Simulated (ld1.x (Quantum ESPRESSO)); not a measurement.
# Pseudopotential generation for Pr: RRKJ, PBE

Do these settings give a usable potential? It is generated, then checked for transferability, scattering, ghosts and hardness.

Program: ld1.x (Quantum ESPRESSO) 7.5. Reference atom: PBE, scalar-relativistic, spherical and spin-unpolarised. All values are calculated.

## 1. Starting point

Typed settings, in words:

- element: praseodymium (Pr, Z = 59)
- type: norm-conserving RRKJ (Kleinman–Bylander form)
- frozen core: [Xe]
- valence charge: 5
- reference configuration: 4f3 5d0 6s2 6p0
- partial waves: 6p (bound, empty): rc 4.20 bohr; 5d (bound, empty): rc 3.35 bohr; 4f (bound): rc 1.45 bohr; 6s (bound): rc 3.20 bohr
- local potential: the s channel
- core correction: not asked for

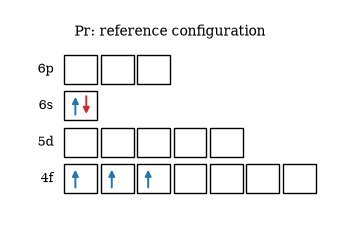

The outer shells as boxes. The arrows follow Hund's rule for the drawing; the calculation itself is spin-unpolarised.

The nodes and maxima of the atom's own shells, from an earlier all-electron run, set the scale for the radii.

All-electron outer shells of the reference configuration (PBE, scalar-relativistic, ld1.x):

```json
{"shell": "5s", "level (eV)": "-39.03", "outermost node (bohr)": "0.74", "outermost maximum (bohr)": "1.35"}
{"shell": "5p", "level (eV)": "-21.47", "outermost node (bohr)": "0.79", "outermost maximum (bohr)": "1.53"}
{"shell": "6s", "level (eV)": "-3.46", "outermost node (bohr)": "1.81", "outermost maximum (bohr)": "3.85"}
{"shell": "5d", "level (eV)": "-2.02", "outermost node (bohr)": "0.91", "outermost maximum (bohr)": "2.28"}
{"shell": "4f", "level (eV)": "-1.25", "outermost node (bohr)": "–", "outermost maximum (bohr)": "0.69"}
{"shell": "6p", "level (eV)": "-1.24", "outermost node (bohr)": "2.18", "outermost maximum (bohr)": "5.13"}
```

## 2. The generation run

Contents of Pr.in:

```
 &input
   title='Pr', zed=59., rel=1, dft='PBE', iswitch=3,
   config='[Xe] 4f3 5d0 6s2 6p0',
   nld=4, rlderiv=4.55, eminld=-2.0, emaxld=5.0, deld=0.02
 /
 &inputp
   pseudotype=2, tm=.false., lloc=0,
   nlcc=.false.,
   file_pseudopw='Pr.UPF', file_wfcaegen='ae.wfc', file_wfcncgen='nc.wfc', file_beta='beta', file_chi='chi'
 /
4
6P  2  1   0.00   0.00  4.20  4.20  0.0
5D  3  2   0.00   0.00  3.35  3.35  0.0
4F  4  3   3.00   0.00  1.45  1.45  0.0
6S  1  0   2.00   0.00  3.20  3.20  0.0
 &test
   configts(1)='4f3 5d0 6s2 6p0'
 /
```

Started as:

```console
ld1.x < Pr.in > Pr.out
```

The output, Pr.out (without the banner and most projector matrices):

```text
     Program LD1 v.7.5
     --------------------------- All-electron run ----------------------------

     Pr
     scalar relativistic calculation

     atomic number is 59.00
     dft =PBE   lsd =0 sic =0 latt =0  beta=0.20 tr2=1.0E-14
     Exchange-correlation= PBE
                           (   1   4   3   4   0   0   0)
     mesh =1255 r(mesh) =  99.23220 a.u. xmin = -7.00 dx = 0.01250
     1 Ry =  13.60569312 eV, c = 137.03599908

     n l     nl                  e(Ry)          e(Ha)          e(eV)
     1 0     1S 1( 2.00)     -3073.5350     -1536.7675    -41817.5742
     2 0     2S 1( 2.00)      -494.4535      -247.2267     -6727.3822
     2 1     2P 1( 6.00)      -442.4011      -221.2006     -6019.1736
     3 0     3S 1( 2.00)      -106.6744       -53.3372     -1451.3792
     3 1     3P 1( 6.00)       -90.1906       -45.0953     -1227.1060
     4 0     4S 1( 2.00)       -21.2035       -10.6018      -288.4886
     4 1     4P 1( 6.00)       -15.8194        -7.9097      -215.2338
     3 2     3D 1(10.00)       -67.0594       -33.5297      -912.3895
     5 0     5S 1( 2.00)        -2.8684        -1.4342       -39.0260
     5 1     5P 1( 6.00)        -1.5782        -0.7891       -21.4720
     4 2     4D 1(10.00)        -8.1219        -4.0610      -110.5042
     4 3     4F 1( 3.00)        -0.0919        -0.0459        -1.2501
     5 2     5D 1( 0.00)        -0.1487        -0.0743        -2.0230
     6 0     6S 1( 2.00)        -0.2544        -0.1272        -3.4616
     6 1     6P 1( 0.00)        -0.0915        -0.0457        -1.2446

     final scf error:  9.3E-15 reached in  35 iterations

     Etot =  -18474.668431 Ry,   -9237.334216 Ha, -251360.669226 eV

     Ekin =   19622.613744 Ry,    9811.306872 Ha,  266979.260866 eV
     Encl =  -44822.601616 Ry,  -22411.300808 Ha, -609842.562557 eV
     Eh   =    7156.830563 Ry,    3578.415282 Ha,   97373.640376 eV
     Exc  =    -431.511122 Ry,    -215.755561 Ha,   -5871.007909 eV

     normalization and overlap integrals

     s(1S/1S) =  1.000000  <r> =   0.0241  <r2> =    0.0008  r(max) =   0.0153
     s(2S/2S) =  1.000000  <r> =   0.1031  <r2> =    0.0125  r(max) =   0.0872
     s(2P/2P) =  1.000000  <r> =   0.0905  <r2> =    0.0100  r(max) =   0.0705
     s(3S/3S) =  1.000000  <r> =   0.2723  <r2> =    0.0847  r(max) =   0.2491
     s(3P/3P) =  1.000000  <r> =   0.2704  <r2> =    0.0848  r(max) =   0.2429
     s(4S/4S) =  1.000000  <r> =   0.6225  <r2> =    0.4371  r(max) =   0.5755
     s(4P/4P) =  1.000000  <r> =   0.6594  <r2> =    0.4944  r(max) =   0.6050
     s(3D/3D) =  1.000000  <r> =   0.2475  <r2> =    0.0722  r(max) =   0.2014
     s(5S/5S) =  1.000000  <r> =   1.5077  <r2> =    2.5567  r(max) =   1.3464
     s(5P/5P) =  1.000000  <r> =   1.7670  <r2> =    3.5489  r(max) =   1.5257
     s(4D/4D) =  1.000000  <r> =   0.7272  <r2> =    0.6138  r(max) =   0.6360
     s(4F/4F) =  1.000001  <r> =   1.2101  <r2> =    2.1622  r(max) =   0.6942
     s(5D/5D) =  1.000000  <r> =   3.3279  <r2> =   13.7383  r(max) =   2.2761
     s(6S/6S) =  1.000000  <r> =   4.4989  <r2> =   22.9516  r(max) =   3.8476
     s(6P/6P) =  1.000000  <r> =   6.1811  <r2> =   43.8095  r(max) =   5.1293

     ------------------------ End of All-electron run ------------------------

     --------------------- Generating NC pseudopotential ---------------------

      Generating local pot.: lloc=0, matching radius rcloc =   3.2000

      Wfc   6P  rcut= 4.252  Estimated cut-off energy=        9.42 Ry
      This function has    0 nodes for 0 < r <    4.252

      Wfc   5D  rcut= 3.312  Estimated cut-off energy=       21.21 Ry
      This function has    0 nodes for 0 < r <    3.312

      Wfc   4F  rcut= 1.451  Estimated cut-off energy=      140.38 Ry
      This function has    0 nodes for 0 < r <    1.451

     ------------------- End of pseudopotential generation -------------------

     [... the all-electron block is printed once more ...]


     Computing logarithmic derivative in   4.55503
     Message from routine compute phi:
     negative determinant

      ld=  -0.161341 f2ae  0.074323 faenor  0.573368
     Computing logarithmic derivative in   4.55503
     Computing the partial wave expansion
       no projector for channel:   0
     R is outside the sphere for l=    1 j= 0.00
     R is outside the sphere for l=    2 j= 0.00
     R is outside the sphere for l=    3 j= 0.00

     ---------------------- Testing the pseudopotential ----------------------

     Pr
     scalar relativistic calculation

     atomic number is 59.00   valence charge is  5.00
     dft =PBE   lsd =0 sic =0 latt =0  beta=0.20 tr2=1.0E-14
     mesh =1255 r(mesh) =  99.23220 xmin = -7.00 dx = 0.01250

     n l     nl             e AE (Ry)        e PS (Ry)    De AE-PS (Ry)
     4 3     4F   1( 3.00)       -0.09188       -0.09188        0.00000
     3 2     5D   1( 0.00)       -0.14869       -0.14869        0.00000
     1 0     6S   1( 2.00)       -0.25442       -0.25442        0.00000
     2 1     6P   1( 0.00)       -0.09148       -0.09148        0.00000

     eps = 4.0E-16  iter = 11

     Etot =  -18474.668431 Ry,   -9237.334216 Ha, -251360.669226 eV
     Etotps =   -10.415565 Ry,      -5.207783 Ha,    -141.710986 eV

     Ekin =      50.492596 Ry,      25.246298 Ha,     686.986768 eV
     Encl =     -16.519994 Ry,      -8.259997 Ha,    -224.765975 eV
     Ehrt =      10.571121 Ry,       5.285560 Ha,     143.827425 eV
     Ecxc =      -3.351530 Ry,      -1.675765 Ha,     -45.599887 eV
     Epseu=     -51.607758 Ry,     -25.803879 Ha,    -702.159318 eV

     ---------------------- End of pseudopotential test ----------------------
```

Run time: 2.3 s. Hardware: 1 thread of Neoverse-V1, shared host. (Generation and the later configuration tests together.)

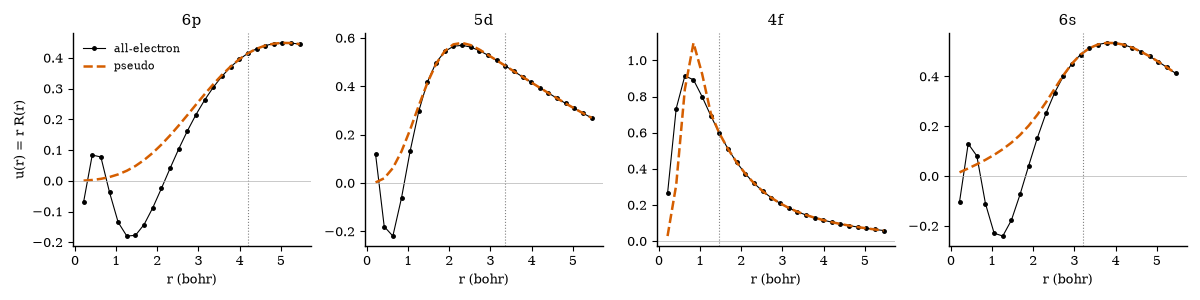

All-electron and pseudo partial waves (6p, 5d, 4f, 6s), with the matching radii dotted. The curves join 26 sampled radii, too few to resolve the innermost nodes.

## 3. Configuration tests

Contents of Pr.test.in:

```
 &input
   title='Pr', zed=59., rel=1, dft='PBE', iswitch=2,
   config='[Xe] 4f3 5d0 6s2 6p0'
 /
 &test
   file_pseudo='Pr.UPF', nconf=8,
   configts(1)='4f3 5d0 6s2 6p0',
   configts(2)='4f3 5d0 6s1 6p0',
   configts(3)='4f3 5d0 6s0 6p0',
   configts(4)='4f2 5d0 6s0 6p0',
   configts(5)='4f3 5d1 6s0 6p0',
   configts(6)='4f2 5d1 6s1 6p0',
   configts(7)='4f3 5d0 6s1.5 6p0',
   configts(8)='4f3 5d0 6s0 6p2'
 /
```

Started as:

```console
ld1.x < Pr.test.in > Pr.test.out
```

Pr.test.out, the pseudopotential blocks, each with the warnings that came before it:

```text
     Warning: n=4, l=3 expected 0 nodes, found 1
     ---------------------- Testing the pseudopotential ----------------------

     Pr
     scalar relativistic calculation

     atomic number is 59.00   valence charge is  5.00
     dft =PBE   lsd =0 sic =0 latt =0  beta=0.20 tr2=1.0E-14
     mesh =1255 r(mesh) =  99.23220 xmin = -7.00 dx = 0.01250

     n l     nl             e AE (Ry)        e PS (Ry)    De AE-PS (Ry)
     4 3     4F   1( 3.00)       -0.09188       -0.09188        0.00000
     3 2     5D   1( 0.00)       -0.14869       -0.14869        0.00000
     1 0     6S   1( 2.00)       -0.25442       -0.25442        0.00000
     2 1     6P   1( 0.00)       -0.09148       -0.09148        0.00000

     eps = 7.0E-15  iter = 35

     Etot =  -18474.668431 Ry,   -9237.334216 Ha, -251360.669226 eV
     Etotps =   -10.415565 Ry,      -5.207783 Ha,    -141.710987 eV

     Ekin =      50.492596 Ry,      25.246298 Ha,     686.986768 eV
     Encl =     -16.519994 Ry,      -8.259997 Ha,    -224.765975 eV
     Ehrt =      10.571121 Ry,       5.285560 Ha,     143.827426 eV
     Ecxc =      -3.351530 Ry,      -1.675765 Ha,     -45.599888 eV
     Epseu=     -51.607758 Ry,     -25.803879 Ha,    -702.159318 eV

     ---------------------- End of pseudopotential test ----------------------

     ---------------------- Testing the pseudopotential ----------------------

     Pr
     [...]
     n l     nl             e AE (Ry)        e PS (Ry)    De AE-PS (Ry)
     4 3     4F   1( 3.00)       -0.51664       -0.51504       -0.00160
     3 2     5D   1( 0.00)       -0.53977       -0.53477       -0.00500  !
     1 0     6S   1( 1.00)       -0.59394       -0.59038       -0.00356
     2 1     6P   1( 0.00)       -0.38207       -0.38110       -0.00097

     eps = 5.3E-15  iter = 37

     Etot =  -18474.247966 Ry,   -9237.123983 Ha, -251354.948500 eV
     Etotps =    -9.995661 Ry,      -4.997831 Ha,    -135.997897 eV
     dEtot_ae =       0.420466 Ry
     dEtot_ps =       0.419904 Ry,   Delta E=       0.000561 Ry

     [...]
     ---------------------- End of pseudopotential test ----------------------

     ---------------------- Testing the pseudopotential ----------------------

     Pr
     [...]
     n l     nl             e AE (Ry)        e PS (Ry)    De AE-PS (Ry)
     4 3     4F   1( 3.00)       -1.01718       -1.01277       -0.00441
     3 2     5D   1( 0.00)       -0.99255       -0.95920       -0.03335  !
     1 0     6S   1( 0.00)       -0.96939       -0.91672       -0.05267  !
     2 1     6P   1( 0.00)       -0.69991       -0.65610       -0.04381  !

     eps = 2.7E-15  iter =  9

     Etot =  -18473.466989 Ry,   -9236.733495 Ha, -251344.322773 eV
     Etotps =    -9.237187 Ry,      -4.618593 Ha,    -125.678330 eV
     dEtot_ae =       1.201442 Ry
     dEtot_ps =       1.178379 Ry,   Delta E=       0.023064 Ry

     [...]
     ---------------------- End of pseudopotential test ----------------------

     ---------------------- Testing the pseudopotential ----------------------

     Pr
     [...]
     n l     nl             e AE (Ry)        e PS (Ry)    De AE-PS (Ry)
     4 3     4F   1( 2.00)       -2.18949       -2.37617        0.18668  !
     3 2     5D   1( 0.00)       -1.75753       -1.76156        0.00403
     1 0     6S   1( 0.00)       -1.54450       -1.51235       -0.03214  !
     2 1     6P   1( 0.00)       -1.19746       -1.12625       -0.07121  !

     eps = 3.4E-15  iter = 10

     Etot =  -18471.881003 Ry,   -9235.940502 Ha, -251322.744337 eV
     Etotps =    -7.557051 Ry,      -3.778526 Ha,    -102.818917 eV
     dEtot_ae =       2.787428 Ry
     dEtot_ps =       2.858514 Ry,   Delta E=      -0.071086 Ry

     [...]
     ---------------------- End of pseudopotential test ----------------------

     ---------------------- Testing the pseudopotential ----------------------

     Pr
     [...]
     n l     nl             e AE (Ry)        e PS (Ry)    De AE-PS (Ry)
     4 3     4F   1( 3.00)       -0.39044       -0.35377       -0.03667  !
     3 2     5D   1( 1.00)       -0.45271       -0.45306        0.00035
     1 0     6S   1( 0.00)       -0.53419       -0.51619       -0.01799  !
     2 1     6P   1( 0.00)       -0.33713       -0.32488       -0.01225  !

     eps = 3.6E-16  iter = 12

     Etot =  -18474.179924 Ry,   -9237.089962 Ha, -251354.022751 eV
     Etotps =    -9.937234 Ry,      -4.968617 Ha,    -135.202962 eV
     dEtot_ae =       0.488507 Ry
     dEtot_ps =       0.478331 Ry,   Delta E=       0.010176 Ry

     [...]
     ---------------------- End of pseudopotential test ----------------------

     ---------------------- Testing the pseudopotential ----------------------

     Pr
     [...]
     n l     nl             e AE (Ry)        e PS (Ry)    De AE-PS (Ry)
     4 3     4F   1( 2.00)       -0.89661       -1.00121        0.10460  !
     3 2     5D   1( 1.00)       -0.63059       -0.68294        0.05235  !
     1 0     6S   1( 1.00)       -0.63409       -0.63759        0.00351
     2 1     6P   1( 0.00)       -0.40494       -0.39338       -0.01156  !

     eps = 7.4E-15  iter = 22

     Etot =  -18474.131358 Ry,   -9237.065679 Ha, -251353.361970 eV
     Etotps =    -9.846996 Ry,      -4.923498 Ha,    -133.975203 eV
     dEtot_ae =       0.537073 Ry
     dEtot_ps =       0.568570 Ry,   Delta E=      -0.031496 Ry

     [...]
     ---------------------- End of pseudopotential test ----------------------

     ---------------------- Testing the pseudopotential ----------------------

     Pr
     [...]
     n l     nl             e AE (Ry)        e PS (Ry)    De AE-PS (Ry)
     4 3     4F   1( 3.00)       -0.29370       -0.29257       -0.00114
     3 2     5D   1( 0.00)       -0.33551       -0.33391       -0.00160
     1 0     6S   1( 1.50)       -0.41889       -0.41863       -0.00026
     2 1     6P   1( 0.00)       -0.23117       -0.23160        0.00043

     eps = 4.2E-15  iter = 21

     Etot =  -18474.500674 Ry,   -9237.250337 Ha, -251358.386777 eV
     Etotps =   -10.247751 Ry,      -5.123876 Ha,    -139.427760 eV
     dEtot_ae =       0.167757 Ry
     dEtot_ps =       0.167814 Ry,   Delta E=      -0.000057 Ry

     [...]
     ---------------------- End of pseudopotential test ----------------------

     ---------------------- Testing the pseudopotential ----------------------

     Pr
     [...]
     n l     nl             e AE (Ry)        e PS (Ry)    De AE-PS (Ry)
     4 3     4F   1( 3.00)       -0.25234       -0.26998        0.01764  !
     3 2     5D   1( 0.00)       -0.27274       -0.26845       -0.00429
     1 0     6S   1( 0.00)       -0.34093       -0.33472       -0.00621  !
     2 1     6P   1( 2.00)       -0.16293       -0.16135       -0.00158

     eps = 4.3E-15  iter = 14

     Etot =  -18474.327435 Ry,   -9237.163717 Ha, -251356.029731 eV
     Etotps =   -10.078101 Ry,      -5.039050 Ha,    -137.119544 eV
     dEtot_ae =       0.340997 Ry
     dEtot_ps =       0.337465 Ry,   Delta E=       0.003532 Ry

     [...]
     ---------------------- End of pseudopotential test ----------------------
```

The tests as a table, with energies relative to 4f3 5d0 6s2 6p0.

```tsv
valence configuration	charge	ΔE all-electron (eV)	error AE − PS (meV)
4f3 5d0 6s1 6p0	+1	5.721	+7.6
4f3 5d0 6s0 6p0	+2	16.346	+314
4f2 5d0 6s0 6p0	+3	37.925	-967
4f3 5d1 6s0 6p0	+1	6.646	+138
4f2 5d1 6s1 6p0	+1	7.307	-429
4f3 5d0 6s1.5 6p0	+0.5	2.282	-0.8
4f3 5d0 6s0 6p2	0	4.640	+48
```

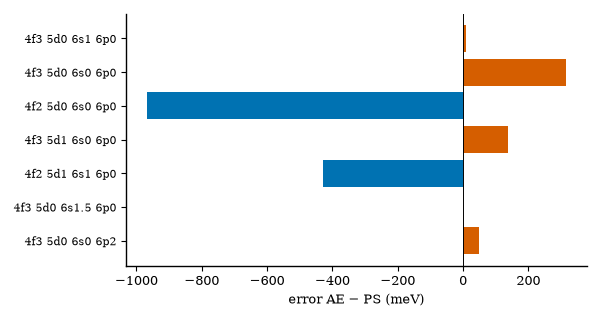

Error of the potential in each test configuration.

## 4. Does it scatter like the atom?

Taken from the files of the generation run. The phase is arctan(r·u′/u) with u = r·R, unwrapped, with energies in Ry. A pole is an energy at which the radial function vanishes at the test radius. The pseudo phase is shifted by a multiple of π to meet the all-electron one at the reference energy. Levels narrower than the energy grid can be missing from the poles. The last column is the largest difference on the grid between −1 and +1 Ry.

| channel | radius (bohr) | reference (Ry) | poles AE | poles PS | window around the reference with phases within 0.05 rad (Ry) | largest difference near zero (rad) |
| --- | --- | --- | --- | --- | --- | --- |
| s | 4.55 | -0.25 | 0.32, 3.20 | 0.29, 1.96, 4.30 | below 0.7 | 0.095 |
| p | 4.55 | -0.09 | -1.56, 0.88, 3.95 | 0.78, 3.01 | -1.5 to 1.1 | 0.033 |
| d | 4.55 | -0.15 | 0.02, 2.00 | 0.02, 2.38 | below 0.5 | 0.557 |
| f | 4.55 | -0.09 | -0.09, 1.45, 3.79 | -0.09, 2.00 | below 0.2 | 0.613 |

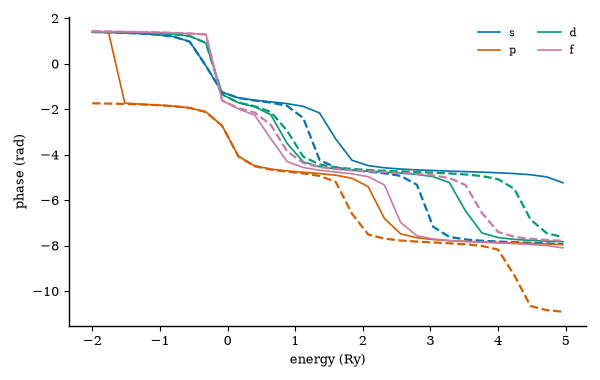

Phases by channel: all-electron solid, pseudo dashed.

## 5. Plane-wave convergence, by spherical Bessel functions

This step uses the generator's waves and projectors in a separate script. Basis: spherical Bessel functions vanishing at 20 bohr, q² up to the cutoff; potential fixed at the reference.

All-electron valence levels (Ry): 6p -0.0915, 5d -0.1487, 4f -0.0919, 6s -0.2544. The lowest levels of each channel (Ry) by cutoff; the last column sums, over occupied levels, occupation times the distance from the level at 400 Ry. A positive value at high cutoff is not a bound level.

```
cutoff (Ry)     p #1     d #1     f #1     s #1  Σ f·Δε (mRy)
          8  -0.0914  -0.1373   0.0880  -0.2541         540.5
         21  -0.0914  -0.1487   0.0880  -0.2544         539.8
         40  -0.0914  -0.1487   0.0880  -0.2544         539.7
         70  -0.0914  -0.1487   0.0873  -0.2544         537.8
        100  -0.0914  -0.1487  -0.0899  -0.2544           6.2
        110  -0.0914  -0.1487  -0.0907  -0.2544           3.8
        160  -0.0914  -0.1487  -0.0918  -0.2544           0.4
        200  -0.0914  -0.1487  -0.0919  -0.2544           0.1
        400  -0.0914  -0.1487  -0.0919  -0.2544           0.0
```

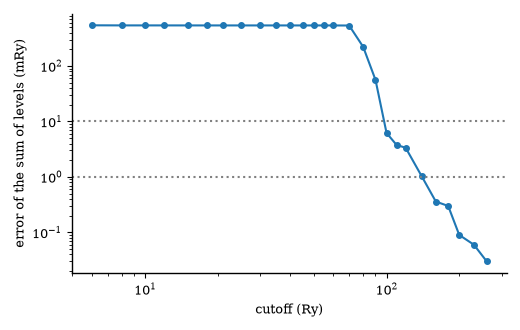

Occupation-weighted error of the valence levels against the cutoff; the dotted lines mark 10 and 1 mRy.

The sum stays within 10 mRy from 100 Ry and within 1 mRy from 160 Ry. The sum leaves out empty levels, which can need more. Ghost test: no level below the all-electron spectrum of its channel (p, d, f, s tested).

## 6. Outcome

| quantity | value |
| --- | --- |
| cutoffs for 10 and 1 mRy, occupied levels | 100 Ry and 160 Ry |
| bound ghosts | none found |
| largest test error (AE − PS) | -967 meV, for 4f2 5d0 6s0 6p0 |
| largest phase difference near zero energy, channels read | 0.613 rad |

By total energies transferability is poor: the largest error is 967 meV on 37.9 eV, for 4f2 5d0 6s0 6p0. The potential is hard: the looser tolerance needs 100 Ry. The slowest occupied level is 4f: taken alone it needs 140 Ry to come within 1 mRy, against 8 Ry for 6s. No bound ghost shows below the valence levels. Of the channels read, f scatters worst near zero energy, by up to 0.61 rad. The pseudo curves have a pole with no partner nearby in the atom's: s at 1.96 Ry. At positive energy that is a spurious or a displaced resonance. All of this concerns the isolated atom, not yet a solid.
